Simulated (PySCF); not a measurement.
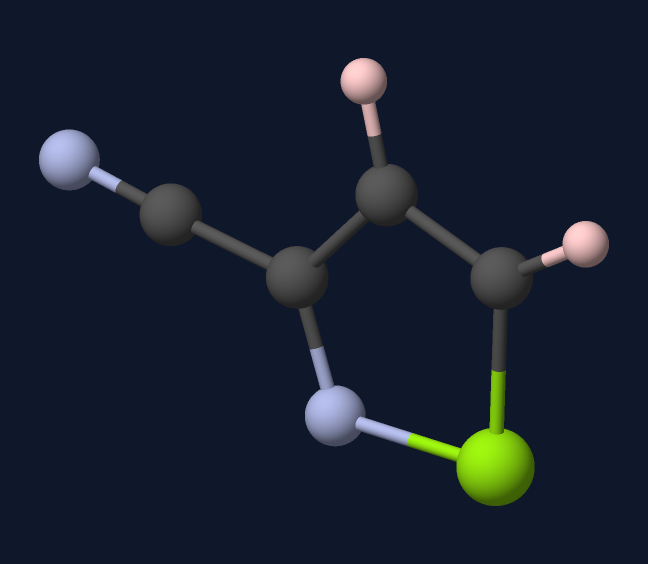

The picture shows a molecular structure as a ball-and-stick model. Colours: nitrogen light blue, carbon dark grey, selenium green, hydrogen pink.

Computed geometry: GFN2-xTB optimisation. No frequency run is at hand to confirm it as a minimum.

> Give the formula.

C4H2N2Se, 9 atoms: 4 carbon, 2 hydrogen, 2 nitrogen and 1 selenium.

> Give a SMILES string for it.

N#Cc1cc[se]n1

> How many sets of symmetry-equivalent atoms are there?

9: 1 N, 1 C, 1 C, 1 C, 1 C, 1 Se, 1 N, 1 H, 1 H.

More results for the same structure follow; atom numbers are the same in all pictures, views and colours differ.

**Dipole moment**

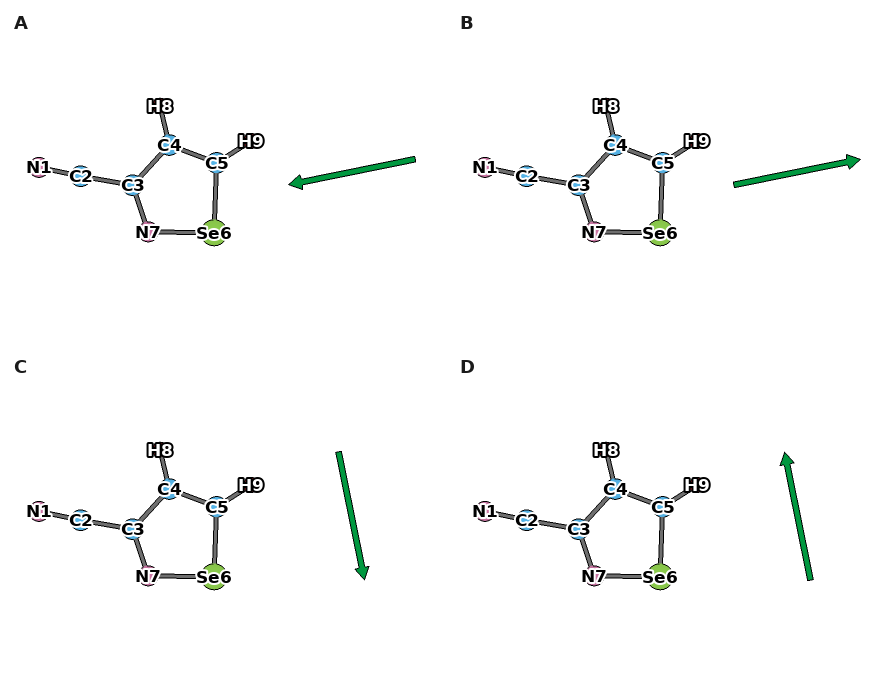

The same molecule four times, each with an arrow. No frequency run is at hand to confirm it as a minimum. Method: ωB97X-D/def2-SVPD, gas phase (PySCF 2.14.0).

> Which arrow points along the dipole moment, from the negative to the positive end?

B. The dipole moment is 5.57 D; it points from the side of N1 to the side of H9 (the outermost atoms at the two ends).

**Polarisability**

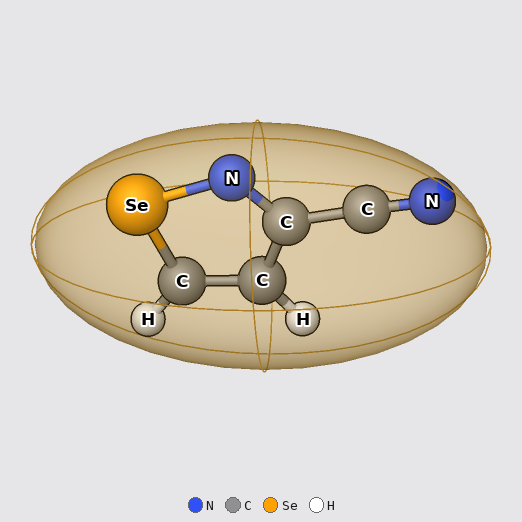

The ellipsoid shows the static dipole polarisability: its half-axes are proportional to the principal values. No frequency run is at hand to confirm it as a minimum. Level of theory: ωB97X-D/def2-SVPD (PySCF 2.14.0).

> How large and how anisotropic is the polarisability?

Principal values 49.9, 73.5, 117.7 bohr³; mean 80.4 bohr³ (11.91 Å³); anisotropy 59.5 bohr³, so the longest axis is 2.36 times the shortest.

**Excitation**

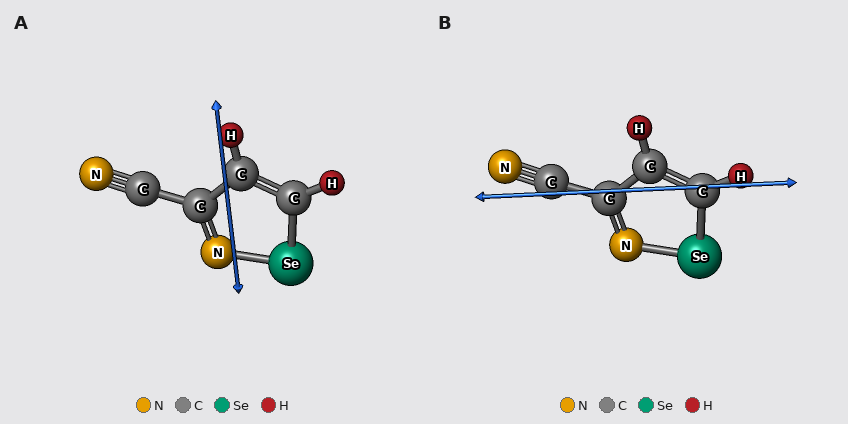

The double arrows show the directions of two transition dipoles from the ground state (lengths mean nothing). No frequency run is at hand to confirm it as a minimum. Properties computed with TDDFT ωB97X-D/def2-SVPD, vertical, gas phase, core orbitals frozen in the response (PySCF 2.14.0).

> One belongs to singlet state 4 and one to singlet state 7. Which is which?

A: state 4, 5.74 eV (216 nm), oscillator strength 0.033, mainly HOMO−1 → LUMO (weight 0.87).
B: state 7, 6.76 eV (184 nm), oscillator strength 0.13, mainly HOMO−2 → LUMO+1 (weight 0.57).

The geometry is semi-empirical. Around Se such bond lengths and angles can be off by a tenth of an ångström or more and by several degrees, and values that hang on the shape move with them.

The TDDFT wB97X-D/def2-SVPD run behind this (9 atoms in its input) took 27 s of wall time on one thread (processor not recorded).
